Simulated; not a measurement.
# Run report: AlGeH5ClOF, molecular dynamics (part 1 of 3)

AlGeH5ClOF, computed with RKS B3LYP/def2-SVP.

It belongs to a series of runs on one base structure; here: dynamics from the highest image of the converged band. Figures and captions count atoms from 1; the log counts them from 0 in places.

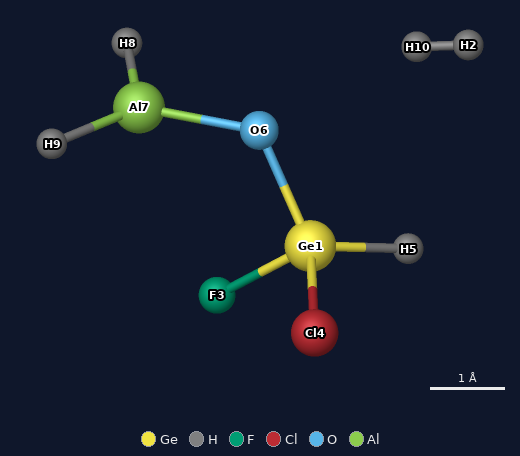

*The starting structure (ball-and-stick view, seen at a tilt; atoms are numbered from 1 in the order of the input). Sticks mark near contacts.*

### Input
```yaml
crystal:
  periodic: [false, false, false]
  atoms:
    - { symbol: Ge, position_ang: [0.431802, 0.588374, -0.254493] }
    - { symbol: H, position_ang: [-1.712572, -0.23322, 2.863477] }
    - { symbol: F, position_ang: [1.899836, 0.906522, -1.185389] }
    - { symbol: Cl, position_ang: [-1.070836, 1.954007, -0.956279] }
    - { symbol: H, position_ang: [0.008114, -0.8651, -0.446112] }
    - { symbol: O, position_ang: [1.047506, 1.007576, 1.31929] }
    - { symbol: Al, position_ang: [2.621941, 1.763988, 1.45407] }
    - { symbol: H, position_ang: [3.801613, 0.857851, 1.978827] }
    - { symbol: H, position_ang: [2.730981, 3.311547, 1.174267] }
    - { symbol: H, position_ang: [-1.023786, 0.071456, 2.752142] }
basis:
  gaussian: { orbitals: def2-SVP }
hamiltonian:
  xc: b3lyp
md:
  timestep: 0.5
  n_steps: 193
  ensemble: nve
  temperature: 300.0
  initial_velocities: maxwell_boltzmann
  seed: 9029
```

Hardware: 4 threads of Intel Xeon @ 2.50GHz (Skylake/Cascade Lake), 12 GiB of memory available, shared host.

Command:
```bash
dft run input.yaml --threads 4 --pin off --max-ram 5120MiB --backend cpu --events-out ev --progress --plain --runs-dir out
```

### Output
```
Engine: dft, x86_64-unknown-linux-gnu
Functional definition: B3LYP
  parameter a0 = 0.2
  parameter ax = 0.72
  parameter ac = 0.81
  exchange = (1 - a0 - ax)*slater_x + ax*b88_x + a0*exact_x
  correlation = (1 - ac)*vwn_rpa_c + ac*lyp_c
1222 factors; integrals over basis functions are off by at most 5.6e-4 eV
mean field evaluation 1: about -80464.1967 eV, gradient 6.6e1 eV
mean field evaluation 2: about -80435.0744 eV, gradient 1.4e2 eV
mean field evaluation 4: about -80471.4655 eV, gradient 1.1e1 eV
mean field evaluation 8: about -80471.6608 eV, gradient 6.3e-1 eV
mean field evaluation 16: about -80471.6616 eV, gradient 1.9e-5 eV
mean field -80471.66162688 eV, -2957.2790191365 hartree, gradient 1.9e-5 eV, S^2 0.000000; 0 other end points of the search recorded, 0 dependent functions left out
the calculation of the forces begins
reference -80471.66193025 eV, -2957.2790302853 hartree; 42, 42 occupied and 79, 79 virtual orbitals, 1222 factors
md step     0: t =     0.00 fs  T =   300.0 K  F+E_penalty+E_count = -80471.66162688 eV  E_kin = 0.310224 eV  conserved = -80471.35140288 eV  (28 SCF iters)
these checks for a lower state are left out or cut short: starts, cluster_reference, orbital_swaps, neighbouring_geometries, increment
1222 factors; integrals over basis functions are off by at most 5.5e-4 eV
mean field -80471.65784525 eV, -2957.2788801642 hartree, gradient 1.1e-5 eV, S^2 0.000000; 0 other end points of the search recorded, 0 dependent functions left out
the calculation of the forces begins
reference -80471.65814825 eV, -2957.2788912990 hartree; 42, 42 occupied and 79, 79 virtual orbitals, 1222 factors
md step     1: t =     0.50 fs  T =   296.4 K  F+E_penalty+E_count = -80471.65784525 eV  E_kin = 0.306547 eV  conserved = -80471.35129843 eV  (25 SCF iters)
[... from here on the SCF iterations and repeated set-up lines of each step are left out, up to the last step ...]
md step     2: t =     1.00 fs  T =   287.6 K  F+E_penalty+E_count = -80471.64841996 eV  E_kin = 0.297380 eV  conserved = -80471.35103956 eV  (25 SCF iters)
md step     3: t =     1.50 fs  T =   277.0 K  F+E_penalty+E_count = -80471.63726944 eV  E_kin = 0.286475 eV  conserved = -80471.35079432 eV  (25 SCF iters)
md step     4: t =     2.00 fs  T =   268.2 K  F+E_penalty+E_count = -80471.62808864 eV  E_kin = 0.277356 eV  conserved = -80471.35073233 eV  (24 SCF iters)
md step     5: t =     2.50 fs  T =   262.1 K  F+E_penalty+E_count = -80471.62186033 eV  E_kin = 0.270995 eV  conserved = -80471.35086528 eV  (25 SCF iters)
md step     6: t =     3.00 fs  T =   256.9 K  F+E_penalty+E_count = -80471.61667284 eV  E_kin = 0.265630 eV  conserved = -80471.35104311 eV  (25 SCF iters)
md step     7: t =     3.50 fs  T =   250.3 K  F+E_penalty+E_count = -80471.60990575 eV  E_kin = 0.258798 eV  conserved = -80471.35110733 eV  (25 SCF iters)
md step     8: t =     4.00 fs  T =   241.4 K  F+E_penalty+E_count = -80471.60060099 eV  E_kin = 0.249584 eV  conserved = -80471.35101683 eV  (25 SCF iters)
md step     9: t =     4.50 fs  T =   231.4 K  F+E_penalty+E_count = -80471.59014009 eV  E_kin = 0.239296 eV  conserved = -80471.35084428 eV  (25 SCF iters)
md step    10: t =     5.00 fs  T =   222.9 K  F+E_penalty+E_count = -80471.58119618 eV  E_kin = 0.230499 eV  conserved = -80471.35069766 eV  (25 SCF iters)
md step    11: t =     5.50 fs  T =   218.0 K  F+E_penalty+E_count = -80471.57606627 eV  E_kin = 0.225408 eV  conserved = -80471.35065809 eV  (25 SCF iters)
md step    12: t =     6.00 fs  T =   217.2 K  F+E_penalty+E_count = -80471.57537526 eV  E_kin = 0.224622 eV  conserved = -80471.35075319 eV  (25 SCF iters)
md step    13: t =     6.50 fs  T =   219.2 K  F+E_penalty+E_count = -80471.57762037 eV  E_kin = 0.226668 eV  conserved = -80471.35095226 eV  (25 SCF iters)
md step    14: t =     7.00 fs  T =   221.0 K  F+E_penalty+E_count = -80471.57966002 eV  E_kin = 0.228488 eV  conserved = -80471.35117248 eV  (26 SCF iters)
md step    15: t =     7.50 fs  T =   219.3 K  F+E_penalty+E_count = -80471.57804855 eV  E_kin = 0.226749 eV  conserved = -80471.35129967 eV  (26 SCF iters)
md step    16: t =     8.00 fs  T =   212.4 K  F+E_penalty+E_count = -80471.57083036 eV  E_kin = 0.219590 eV  conserved = -80471.35124081 eV  (26 SCF iters)
md step    17: t =     8.50 fs  T =   201.1 K  F+E_penalty+E_count = -80471.55891423 eV  E_kin = 0.207907 eV  conserved = -80471.35100713 eV  (26 SCF iters)
md step    18: t =     9.00 fs  T =   188.7 K  F+E_penalty+E_count = -80471.54583579 eV  E_kin = 0.195091 eV  conserved = -80471.35074483 eV  (26 SCF iters)
md step    19: t =     9.50 fs  T =   178.8 K  F+E_penalty+E_count = -80471.53551959 eV  E_kin = 0.184877 eV  conserved = -80471.35064305 eV  (25 SCF iters)
md step    20: t =    10.00 fs  T =   172.9 K  F+E_penalty+E_count = -80471.52950243 eV  E_kin = 0.178744 eV  conserved = -80471.35075876 eV  (25 SCF iters)
md step    21: t =    10.50 fs  T =   169.4 K  F+E_penalty+E_count = -80471.52609577 eV  E_kin = 0.175132 eV  conserved = -80471.35096370 eV  (25 SCF iters)
md step    22: t =    11.00 fs  T =   165.5 K  F+E_penalty+E_count = -80471.52224616 eV  E_kin = 0.171168 eV  conserved = -80471.35107771 eV  (29 SCF iters)
md step    23: t =    11.50 fs  T =   159.8 K  F+E_penalty+E_count = -80471.51621919 eV  E_kin = 0.165199 eV  conserved = -80471.35102018 eV  (24 SCF iters)
md step    24: t =    12.00 fs  T =   152.8 K  F+E_penalty+E_count = -80471.50885562 eV  E_kin = 0.158013 eV  conserved = -80471.35084299 eV  (24 SCF iters)
md step    25: t =    12.50 fs  T =   147.2 K  F+E_penalty+E_count = -80471.50286615 eV  E_kin = 0.152209 eV  conserved = -80471.35065701 eV  (25 SCF iters)
md step    26: t =    13.00 fs  T =   145.6 K  F+E_penalty+E_count = -80471.50114013 eV  E_kin = 0.150579 eV  conserved = -80471.35056064 eV  (25 SCF iters)
md step    27: t =    13.50 fs  T =   149.5 K  F+E_penalty+E_count = -80471.50518474 eV  E_kin = 0.154581 eV  conserved = -80471.35060329 eV  (25 SCF iters)
md step    28: t =    14.00 fs  T =   158.2 K  F+E_penalty+E_count = -80471.51432444 eV  E_kin = 0.163549 eV  conserved = -80471.35077504 eV  (25 SCF iters)
md step    29: t =    14.50 fs  T =   169.1 K  F+E_penalty+E_count = -80471.52586463 eV  E_kin = 0.174857 eV  conserved = -80471.35100786 eV  (25 SCF iters)
md step    30: t =    15.00 fs  T =   178.9 K  F+E_penalty+E_count = -80471.53619519 eV  E_kin = 0.185005 eV  conserved = -80471.35119059 eV  (25 SCF iters)
md step    31: t =    15.50 fs  T =   185.0 K  F+E_penalty+E_count = -80471.54254198 eV  E_kin = 0.191327 eV  conserved = -80471.35121521 eV  (25 SCF iters)
md step    32: t =    16.00 fs  T =   187.2 K  F+E_penalty+E_count = -80471.54458866 eV  E_kin = 0.193530 eV  conserved = -80471.35105866 eV  (25 SCF iters)
md step    33: t =    16.50 fs  T =   187.5 K  F+E_penalty+E_count = -80471.54475270 eV  E_kin = 0.193917 eV  conserved = -80471.35083567 eV  (25 SCF iters)
md step    34: t =    17.00 fs  T =   189.2 K  F+E_penalty+E_count = -80471.54639823 eV  E_kin = 0.195663 eV  conserved = -80471.35073563 eV  (25 SCF iters)
md step    35: t =    17.50 fs  T =   193.6 K  F+E_penalty+E_count = -80471.55102652 eV  E_kin = 0.200176 eV  conserved = -80471.35085086 eV  (25 SCF iters)
md step    36: t =    18.00 fs  T =   199.1 K  F+E_penalty+E_count = -80471.55693175 eV  E_kin = 0.205851 eV  conserved = -80471.35108070 eV  (25 SCF iters)
md step    37: t =    18.50 fs  T =   202.5 K  F+E_penalty+E_count = -80471.56066270 eV  E_kin = 0.209427 eV  conserved = -80471.35123553 eV  (25 SCF iters)
md step    38: t =    19.00 fs  T =   201.8 K  F+E_penalty+E_count = -80471.55983310 eV  E_kin = 0.208626 eV  conserved = -80471.35120725 eV  (25 SCF iters)
md step    39: t =    19.50 fs  T =   197.1 K  F+E_penalty+E_count = -80471.55480827 eV  E_kin = 0.203782 eV  conserved = -80471.35102674 eV  (25 SCF iters)
md step    40: t =    20.00 fs  T =   191.0 K  F+E_penalty+E_count = -80471.54831600 eV  E_kin = 0.197510 eV  conserved = -80471.35080561 eV  (25 SCF iters)
md step    41: t =    20.50 fs  T =   186.7 K  F+E_penalty+E_count = -80471.54376370 eV  E_kin = 0.193107 eV  conserved = -80471.35065681 eV  (25 SCF iters)
md step    42: t =    21.00 fs  T =   186.5 K  F+E_penalty+E_count = -80471.54347419 eV  E_kin = 0.192828 eV  conserved = -80471.35064603 eV  (25 SCF iters)
md step    43: t =    21.50 fs  T =   190.4 K  F+E_penalty+E_count = -80471.54762029 eV  E_kin = 0.196842 eV  conserved = -80471.35077855 eV  (25 SCF iters)
md step    44: t =    22.00 fs  T =   196.5 K  F+E_penalty+E_count = -80471.55414240 eV  E_kin = 0.203145 eV  conserved = -80471.35099709 eV  (25 SCF iters)
md step    45: t =    22.50 fs  T =   201.6 K  F+E_penalty+E_count = -80471.55967572 eV  E_kin = 0.208482 eV  conserved = -80471.35119415 eV  (25 SCF iters)
md step    46: t =    23.00 fs  T =   203.1 K  F+E_penalty+E_count = -80471.56125253 eV  E_kin = 0.210000 eV  conserved = -80471.35125222 eV  (29 SCF iters)
md step    47: t =    23.50 fs  T =   200.1 K  F+E_penalty+E_count = -80471.55808447 eV  E_kin = 0.206963 eV  conserved = -80471.35112168 eV  (25 SCF iters)
md step    48: t =    24.00 fs  T =   194.7 K  F+E_penalty+E_count = -80471.55222671 eV  E_kin = 0.201335 eV  conserved = -80471.35089196 eV  (25 SCF iters)
md step    49: t =    24.50 fs  T =   189.9 K  F+E_penalty+E_count = -80471.54716502 eV  E_kin = 0.196414 eV  conserved = -80471.35075114 eV  (24 SCF iters)
md step    50: t =    25.00 fs  T =   187.8 K  F+E_penalty+E_count = -80471.54499845 eV  E_kin = 0.194173 eV  conserved = -80471.35082528 eV  (24 SCF iters)
md step    51: t =    25.50 fs  T =   187.2 K  F+E_penalty+E_count = -80471.54460933 eV  E_kin = 0.193563 eV  conserved = -80471.35104671 eV  (24 SCF iters)
md step    52: t =    26.00 fs  T =   185.1 K  F+E_penalty+E_count = -80471.54263544 eV  E_kin = 0.191407 eV  conserved = -80471.35122809 eV  (24 SCF iters)
md step    53: t =    26.50 fs  T =   178.9 K  F+E_penalty+E_count = -80471.53624919 eV  E_kin = 0.185013 eV  conserved = -80471.35123611 eV  (25 SCF iters)
md step    54: t =    27.00 fs  T =   168.4 K  F+E_penalty+E_count = -80471.52521595 eV  E_kin = 0.174139 eV  conserved = -80471.35107695 eV  (25 SCF iters)
md step    55: t =    27.50 fs  T =   155.7 K  F+E_penalty+E_count = -80471.51188963 eV  E_kin = 0.161037 eV  conserved = -80471.35085274 eV  (25 SCF iters)
md step    56: t =    28.00 fs  T =   144.1 K  F+E_penalty+E_count = -80471.49969800 eV  E_kin = 0.149020 eV  conserved = -80471.35067802 eV  (25 SCF iters)
md step    57: t =    28.50 fs  T =   136.1 K  F+E_penalty+E_count = -80471.49135422 eV  E_kin = 0.140727 eV  conserved = -80471.35062673 eV  (25 SCF iters)
md step    58: t =    29.00 fs  T =   132.4 K  F+E_penalty+E_count = -80471.48766129 eV  E_kin = 0.136947 eV  conserved = -80471.35071468 eV  (25 SCF iters)
md step    59: t =    29.50 fs  T =   131.9 K  F+E_penalty+E_count = -80471.48725512 eV  E_kin = 0.136358 eV  conserved = -80471.35089708 eV  (25 SCF iters)
md step    60: t =    30.00 fs  T =   131.8 K  F+E_penalty+E_count = -80471.48733623 eV  E_kin = 0.136260 eV  conserved = -80471.35107641 eV  (25 SCF iters)
md step    61: t =    30.50 fs  T =   129.7 K  F+E_penalty+E_count = -80471.48521593 eV  E_kin = 0.134078 eV  conserved = -80471.35113750 eV  (25 SCF iters)
md step    62: t =    31.00 fs  T =   124.8 K  F+E_penalty+E_count = -80471.48008085 eV  E_kin = 0.129063 eV  conserved = -80471.35101834 eV  (25 SCF iters)
md step    63: t =    31.50 fs  T =   119.0 K  F+E_penalty+E_count = -80471.47385650 eV  E_kin = 0.123070 eV  conserved = -80471.35078672 eV  (25 SCF iters)
md step    64: t =    32.00 fs  T =   115.5 K  F+E_penalty+E_count = -80471.47009463 eV  E_kin = 0.119469 eV  conserved = -80471.35062575 eV  (25 SCF iters)
md step    65: t =    32.50 fs  T =   116.6 K  F+E_penalty+E_count = -80471.47121392 eV  E_kin = 0.120529 eV  conserved = -80471.35068495 eV  (25 SCF iters)
md step    66: t =    33.00 fs  T =   121.3 K  F+E_penalty+E_count = -80471.47631777 eV  E_kin = 0.125390 eV  conserved = -80471.35092794 eV  (25 SCF iters)
md step    67: t =    33.50 fs  T =   126.3 K  F+E_penalty+E_count = -80471.48172249 eV  E_kin = 0.130553 eV  conserved = -80471.35116953 eV  (24 SCF iters)
md step    68: t =    34.00 fs  T =   128.1 K  F+E_penalty+E_count = -80471.48369192 eV  E_kin = 0.132441 eV  conserved = -80471.35125079 eV  (24 SCF iters)
md step    69: t =    34.50 fs  T =   125.5 K  F+E_penalty+E_count = -80471.48087539 eV  E_kin = 0.129728 eV  conserved = -80471.35114744 eV  (24 SCF iters)
md step    70: t =    35.00 fs  T =   119.7 K  F+E_penalty+E_count = -80471.47476169 eV  E_kin = 0.123815 eV  conserved = -80471.35094700 eV  (29 SCF iters)
md step    71: t =    35.50 fs  T =   113.8 K  F+E_penalty+E_count = -80471.46841091 eV  E_kin = 0.117648 eV  conserved = -80471.35076336 eV  (25 SCF iters)
md step    72: t =    36.00 fs  T =   110.2 K  F+E_penalty+E_count = -80471.46467774 eV  E_kin = 0.113998 eV  conserved = -80471.35068005 eV  (25 SCF iters)
md step    73: t =    36.50 fs  T =   110.4 K  F+E_penalty+E_count = -80471.46486895 eV  E_kin = 0.114142 eV  conserved = -80471.35072696 eV  (25 SCF iters)
md step    74: t =    37.00 fs  T =   113.5 K  F+E_penalty+E_count = -80471.46825909 eV  E_kin = 0.117384 eV  conserved = -80471.35087549 eV  (25 SCF iters)
md step    75: t =    37.50 fs  T =   117.5 K  F+E_penalty+E_count = -80471.47256394 eV  E_kin = 0.121521 eV  conserved = -80471.35104296 eV  (25 SCF iters)
md step    76: t =    38.00 fs  T =   120.1 K  F+E_penalty+E_count = -80471.47526610 eV  E_kin = 0.124147 eV  conserved = -80471.35111889 eV  (24 SCF iters)
md step    77: t =    38.50 fs  T =   120.2 K  F+E_penalty+E_count = -80471.47531837 eV  E_kin = 0.124290 eV  conserved = -80471.35102839 eV  (24 SCF iters)
md step    78: t =    39.00 fs  T =   119.3 K  F+E_penalty+E_count = -80471.47420992 eV  E_kin = 0.123396 eV  conserved = -80471.35081422 eV  (25 SCF iters)
md step    79: t =    39.50 fs  T =   120.5 K  F+E_penalty+E_count = -80471.47523480 eV  E_kin = 0.124592 eV  conserved = -80471.35064305 eV  (25 SCF iters)
md step    80: t =    40.00 fs  T =   126.0 K  F+E_penalty+E_count = -80471.48095898 eV  E_kin = 0.130281 eV  conserved = -80471.35067816 eV  (25 SCF iters)
md step    81: t =    40.50 fs  T =   135.3 K  F+E_penalty+E_count = -80471.49082346 eV  E_kin = 0.139908 eV  conserved = -80471.35091500 eV  (24 SCF iters)
md step    82: t =    41.00 fs  T =   145.1 K  F+E_penalty+E_count = -80471.50121664 eV  E_kin = 0.150036 eV  conserved = -80471.35118048 eV  (25 SCF iters)
md step    83: t =    41.50 fs  T =   151.6 K  F+E_penalty+E_count = -80471.50802040 eV  E_kin = 0.156720 eV  conserved = -80471.35130014 eV  (25 SCF iters)
md step    84: t =    42.00 fs  T =   152.8 K  F+E_penalty+E_count = -80471.50927112 eV  E_kin = 0.158045 eV  conserved = -80471.35122627 eV  (25 SCF iters)
md step    85: t =    42.50 fs  T =   149.8 K  F+E_penalty+E_count = -80471.50596200 eV  E_kin = 0.154926 eV  conserved = -80471.35103560 eV  (24 SCF iters)
md step    86: t =    43.00 fs  T =   145.2 K  F+E_penalty+E_count = -80471.50095418 eV  E_kin = 0.150109 eV  conserved = -80471.35084520 eV  (25 SCF iters)
```

Time and hardware: the B3LYP/def2-SVP dynamics run behind this (10 atoms in its input) needed 11 min on 4 threads of Intel Xeon Platinum 8259CL (Skylake/Cascade Lake). The machine was shared, and the program was a development build.
